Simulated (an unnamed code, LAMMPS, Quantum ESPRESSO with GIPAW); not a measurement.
# Si13B4O32: predicting 11B, 29Si and 17O parameters site by site

The model is an amorphous boron-doped silica of 49 atoms, Si13B4O32, relaxed by DFT.

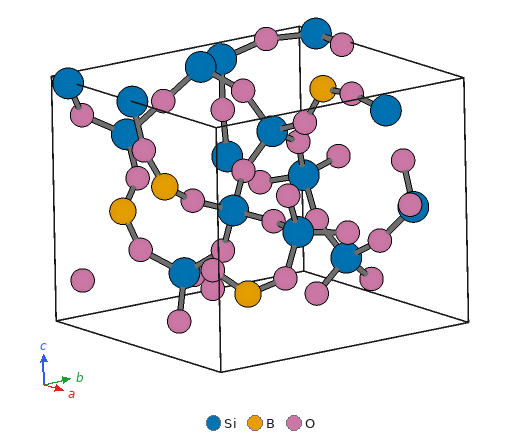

The relaxed model (silicon blue, boron orange, oxygen pink). Bonds to atoms that aren't drawn are left out. Some periodic images of atoms are drawn too.

| atom | surroundings | further | mean bond (Å) | bridge angle (°) |
| --- | --- | --- | --- | --- |
| Si1 | Q4 | next 1 B, 3 Si | 1.622 | 156 |
| Si2 | Q4 | next 1 B, 3 Si | 1.631 | 144 |
| Si3 | Q4 | next 1 B, 3 Si | 1.630 | 147 |
| Si4 | Q4 | next 1 B, 3 Si | 1.622 | 154 |
| Si5 | Q4 | next 4 Si | 1.629 | 150 |
| Si6 | Q4 | next 2 B, 2 Si | 1.623 | 151 |
| Si7 | Q4 | next 1 B, 3 Si | 1.619 | 151 |
| Si8 | Q4 | next 4 Si | 1.622 | 152 |
| Si9 | Q4 | next 1 B, 3 Si | 1.627 | 149 |
| Si10 | Q4 | next 1 B, 3 Si | 1.626 | 149 |
| Si11 | Q4 | next 1 B, 3 Si | 1.632 | 137 |
| Si12 | Q4 | next 1 B, 3 Si | 1.627 | 156 |
| Si13 | Q4 | next 1 B, 3 Si | 1.623 | 154 |
| B14 | B[3] | next 3 Si | 1.367 | 156 |
| B15 | B[3] | next 3 Si | 1.371 | 144 |
| B16 | B[3] | next 3 Si | 1.372 | 149 |
| B17 | B[3] | next 3 Si | 1.371 | 147 |
| O18 | bridging Si-O-Si | - | 1.614 | 163 |
| O19 | bridging B-O-Si | - | 1.511 | 131 |
| O20 | bridging Si-O-Si | - | 1.627 | 136 |
| O21 | bridging Si-O-Si | - | 1.631 | 162 |
| O22 | bridging Si-O-Si | - | 1.623 | 151 |
| O23 | bridging Si-O-Si | - | 1.634 | 133 |
| O24 | bridging B-O-Si | - | 1.507 | 143 |
| O25 | bridging Si-O-Si | - | 1.630 | 136 |
| O26 | bridging Si-O-Si | - | 1.618 | 156 |
| O27 | bridging B-O-Si | - | 1.507 | 137 |
| O28 | bridging B-O-Si | - | 1.486 | 163 |
| O29 | bridging Si-O-Si | - | 1.619 | 153 |
| O30 | bridging Si-O-Si | - | 1.624 | 140 |
| O31 | bridging Si-O-Si | - | 1.621 | 162 |
| O32 | bridging B-O-Si | - | 1.501 | 128 |
| O33 | bridging Si-O-Si | - | 1.616 | 161 |
| O34 | bridging Si-O-Si | - | 1.622 | 148 |
| O35 | bridging Si-O-Si | - | 1.624 | 157 |
| O36 | bridging Si-O-Si | - | 1.635 | 129 |
| O37 | bridging B-O-Si | - | 1.503 | 151 |
| O38 | bridging B-O-Si | - | 1.488 | 167 |
| O39 | bridging Si-O-Si | - | 1.626 | 141 |
| O40 | bridging Si-O-Si | - | 1.623 | 172 |
| O41 | bridging Si-O-Si | - | 1.625 | 155 |
| O42 | bridging Si-O-Si | - | 1.614 | 159 |
| O43 | bridging B-O-Si | - | 1.506 | 139 |
| O44 | bridging Si-O-Si | - | 1.632 | 145 |
| O45 | bridging Si-O-Si | - | 1.633 | 142 |
| O46 | bridging B-O-Si | - | 1.500 | 151 |
| O47 | bridging B-O-Si | - | 1.493 | 167 |
| O48 | bridging B-O-Si | - | 1.495 | 165 |
| O49 | bridging B-O-Si | - | 1.499 | 147 |

Q: Estimate the NMR parameters of these atoms (PBE; GIPAW shieldings, PAW field gradients).

Shifts follow from reference lines fitted to measured solids with this functional and these files. 11B: δ = (94.1 − σ) / 0.982, zero at BF3·OEt2, fitted to 4 measured sites in BN, Ca(BH4)2, CaB2Si2O8 and Na2Al2B2O7, with a scatter of 0.19 ppm (standard error over the points kept); 29Si: δ = (307.6 − σ) / 1.246, zero at TMS, fitted to 11 measured sites in Al2Si2O5(OH)4, Al2SiO5, BaSiO3, Li2Si2O5, LiAlSi2O6, Mg3Si4O10(OH)2, Na2Si2O5, SiO2 and SrLi2SiO4 and others, with a scatter of 1.4 ppm (standard error over the points kept); 17O: δ = (263.5 − σ) / 1.182, zero at liquid water, fitted to 7 measured sites in Al2O3, Li2SO4·H2O, MgO, Na2Si2O5 and SiO2, with a scatter of 5.0 ppm (standard error over the points kept). Those crystals were relaxed in atoms and cell by the unnamed code on the PAW set used for this model (soft_1). The σ that goes into the lines is σ_iso plus the shape term of a spherical sample, 6.7 ppm here. NaBH4 (an ordered model of a disordered phase, 8 ppm off the line) was left out of the boron fit. The silicon line rests on four-coordinate oxides alone. Of the shifts, some of 29Si (fitted from -108.5 to -68 ppm) lie beyond the fitted range, where the error can exceed the scatter.

σ_iso holds no macroscopic shape term. C_Q is for 11B and 17O.

| atom | σ_iso (ppm) | span (ppm) | δ_iso (ppm) | C_Q (MHz) | η_Q |
| --- | --- | --- | --- | --- | --- |
| Si1 | 447.3 | 20.3 | -117.6 | - | - |
| Si2 | 432.2 | 19.4 | -105.4 | - | - |
| Si3 | 435.8 | 10.4 | -108.2 | - | - |
| Si4 | 446.7 | 23.9 | -117.1 | - | - |
| Si5 | 437.6 | 33.2 | -109.7 | - | - |
| Si6 | 441.8 | 12.6 | -113.1 | - | - |
| Si7 | 442.3 | 22.5 | -113.5 | - | - |
| Si8 | 442.0 | 22.6 | -113.2 | - | - |
| Si9 | 438.9 | 21.8 | -110.7 | - | - |
| Si10 | 439.6 | 14.1 | -111.3 | - | - |
| Si11 | 426.4 | 29.7 | -100.8 | - | - |
| Si12 | 447.0 | 15.3 | -117.3 | - | - |
| Si13 | 445.6 | 9.6 | -116.2 | - | - |
| B14 | 80.8 | 13.1 | 6.7 | 2.27 | 0.15 |
| B15 | 77.2 | 11.4 | 10.3 | 2.42 | 0.07 |
| B16 | 78.8 | 11.6 | 8.7 | 2.27 | 0.17 |
| B17 | 78.7 | 7.1 | 8.8 | 2.30 | 0.02 |
| O18 | 210.9 | - | 38.9 | -6.53 | 0.07 |
| O19 | 172.0 | - | 71.7 | -6.11 | 0.33 |
| O20 | 211.6 | - | 38.2 | -6.00 | 0.25 |
| O21 | 215.4 | - | 35.0 | -6.92 | 0.06 |
| O22 | 213.6 | - | 36.5 | -6.41 | 0.10 |
| O23 | 207.0 | - | 42.1 | -5.74 | 0.32 |
| O24 | 174.4 | - | 69.7 | -6.50 | 0.36 |
| O25 | 207.4 | - | 41.8 | -6.18 | 0.21 |
| O26 | 218.4 | - | 32.5 | -6.54 | 0.09 |
| O27 | 180.9 | - | 64.2 | -6.18 | 0.29 |
| O28 | 192.9 | - | 54.0 | -7.27 | 0.53 |
| O29 | 215.2 | - | 35.2 | -6.35 | 0.13 |
| O30 | 209.3 | - | 40.1 | -5.95 | 0.22 |
| O31 | 223.0 | - | 28.6 | -6.82 | 0.05 |
| O32 | 181.4 | - | 63.8 | -6.09 | 0.80 |
| O33 | 220.4 | - | 30.8 | -6.60 | 0.06 |
| O34 | 220.8 | - | 30.4 | -6.46 | 0.13 |
| O35 | 210.1 | - | 39.5 | -6.41 | 0.08 |
| O36 | 202.0 | - | 46.4 | -5.46 | 0.44 |
| O37 | 183.6 | - | 61.9 | -6.83 | 0.39 |
| O38 | 192.4 | - | 54.5 | -7.18 | 0.51 |
| O39 | 214.6 | - | 35.7 | -6.14 | 0.22 |
| O40 | 214.2 | - | 36.0 | -6.83 | 0.06 |
| O41 | 211.1 | - | 38.6 | -6.62 | 0.06 |
| O42 | 217.3 | - | 33.4 | -6.48 | 0.10 |
| O43 | 181.0 | - | 64.1 | -6.28 | 0.34 |
| O44 | 207.5 | - | 41.7 | -6.42 | 0.17 |
| O45 | 211.9 | - | 37.9 | -6.12 | 0.18 |
| O46 | 184.0 | - | 61.6 | -6.73 | 0.43 |
| O47 | 187.7 | - | 58.5 | -7.14 | 0.58 |
| O48 | 191.0 | - | 55.7 | -7.32 | 0.50 |
| O49 | 179.5 | - | 65.4 | -6.56 | 0.49 |

Over the 13 sites of class Q4, δ_iso falls with the mean bridging angle, by 0.96 ppm for each degree (correlation -0.98). A cell this small, quenched at 20 K/ps, samples local units but gives no reliable shares of them. Strain and the lack of motion tend to raise the couplings of tetrahedral and modifier sites above measured ones. In tests on four oxide crystals this set-up gave field gradients 4 to 9 % above those of a second PAW code at oxygen, and 6 % below at Al in corundum. The response used a single k-point, (¼, ¼, ¼). In tests on three oxide cells of about 25 atoms that left errors of 1 to 3.5 ppm on Si and Al, under 1 ppm on B, Li and H and 5 to 12 ppm on O (r.m.s., against a shifted 2×2×2 mesh); other nuclei were not tested. Spans missed by up to 10 ppm on Si and Al and by tens of ppm on O, so none are given for anions.

Measured cost of this study's runs, whether or not they are used above (PBE, Si13B4O32, 49 atoms), on shared hosts:

| program | run | k-mesh | cutoff | hardware | wall time |
| --- | --- | --- | --- | --- | --- |
| unnamed code | SCF and fields at the nuclei | 2×2×2 | 420 eV | 4 threads of Arm Neoverse V1 | 36 s |

Each time is that of one step. Some steps read the files of earlier runs, which need not all be listed here.

[Hosts, paths, dates, database ids (printed as entryN), source tags and the programs' standing remarks are cut or masked in the printed files.]

[Where a shifted k mesh is named, it is that of the shielding runs; field gradients and relaxations by the unnamed code can have run on the unshifted mesh.]

[This study's Quantum ESPRESSO runs used a patched development version (8.0dev).]
